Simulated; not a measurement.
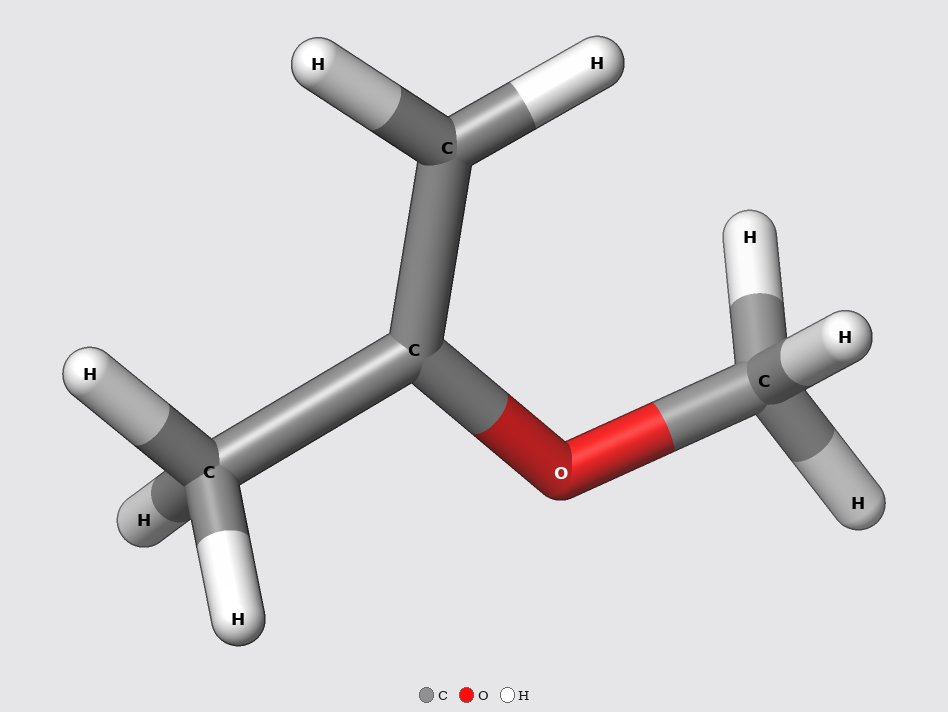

Starting geometry of the run.

Input file:

```yaml
crystal:
  periodic: [false, false, false]
  atoms:
    - {symbol: C, position_ang: [0.767481, 1.100590, 0.343242]}
    - {symbol: C, position_ang: [-0.277805, 0.295931, 0.145208]}
    - {symbol: C, position_ang: [-1.691364, 0.663109, 0.436212]}
    - {symbol: O, position_ang: [-0.212956, -0.962947, -0.344763]}
    - {symbol: C, position_ang: [1.060399, -1.461479, -0.671114]}
    - {symbol: H, position_ang: [0.601411, 2.091323, 0.741319]}
    - {symbol: H, position_ang: [1.786264, 0.813937, 0.125472]}
    - {symbol: H, position_ang: [-2.120194, -0.031151, 1.163636]}
    - {symbol: H, position_ang: [-1.757150, 1.675775, 0.830472]}
    - {symbol: H, position_ang: [-2.294523, 0.594595, -0.472918]}
    - {symbol: H, position_ang: [0.910626, -2.473539, -1.043832]}
    - {symbol: H, position_ang: [1.712026, -1.488412, 0.209077]}
    - {symbol: H, position_ang: [1.536485, -0.852433, -1.447312]}
basis:
  gaussian: {orbitals: def2-SVP}
hamiltonian: {xc: {name: revPBE}}
md: {timestep: 1 fs, n_steps: 50, ensemble: nve, temperature: 1500, initial_velocities: maxwell_boltzmann, seed: 267}
```

Command:

```sh
dft run in.yaml --threads 4 --pin off --events-out ev --progress --plain --max-ram 10444MiB
```

What the program printed (its end):

```
mean field -6317.21588521 eV, -232.1534018186 hartree, gradient 2.0e-5 eV, S^2 0.000000; 1 other end points of the search recorded, 0 dependent functions left out
the calculation of the forces begins
reference -6317.21592860 eV, -232.1534034133 hartree; 20, 20 occupied and 90, 90 virtual orbitals, 1239 factors
md step    50: t =    50.00 fs  T =   848.8 K  F+E_penalty+E_count = -6317.21588521 eV  E_kin = 1.206809 eV  conserved = -6316.00907628 eV  (30 SCF iters)
Total energy: -6317.21592860 eV, -232.1534034133 hartree
Atom 0 at     0.737802     1.264894     0.241476 Å, force     3.058672    -4.031961    -2.261013 eV/Å
Atom 1 at    -0.260607     0.328422     0.046158 Å, force    -0.813873     1.680603     1.025878 eV/Å
Atom 2 at    -1.696169     0.594436     0.600669 Å, force     0.018802     0.439494    -0.626984 eV/Å
Atom 3 at    -0.222838    -0.892364    -0.566761 Å, force     1.827026    -0.718227     1.190321 eV/Å
Atom 4 at     1.077742    -1.638097    -0.448613 Å, force     1.034693     2.864776    -0.771547 eV/Å
Atom 5 at     0.588994     2.180431     0.742997 Å, force    -0.266159     1.390626     0.800284 eV/Å
Atom 6 at     1.927768     0.957617    -0.127586 Å, force    -3.332723     1.136356     1.018461 eV/Å
Atom 7 at    -2.146220    -0.368918     0.894565 Å, force    -0.021834    -0.177491     0.058860 eV/Å
Atom 8 at    -1.720510     1.267997     1.497176 Å, force     0.238517    -0.190390    -0.429155 eV/Å
Atom 9 at    -2.400505     1.045454    -0.168702 Å, force     0.556687    -0.283617     0.368238 eV/Å
Atom 10 at     0.809459    -2.635567    -0.786529 Å, force     0.187297    -0.675220     0.037692 eV/Å
Atom 11 at     1.674141    -1.555112     0.575299 Å, force    -1.621806    -0.245173    -1.372347 eV/Å
Atom 12 at     1.798000    -1.104246    -1.215741 Å, force    -0.865299    -1.189776     0.961311 eV/Å
Dipole moment:     0.125999    -0.153011     0.097518 e Å
```

The run converged.

Timing: a run of the calculation behind this (13 atoms in its input) took 54 s on 4 threads of Arm Neoverse V1. The host was shared, and the program was a development build.
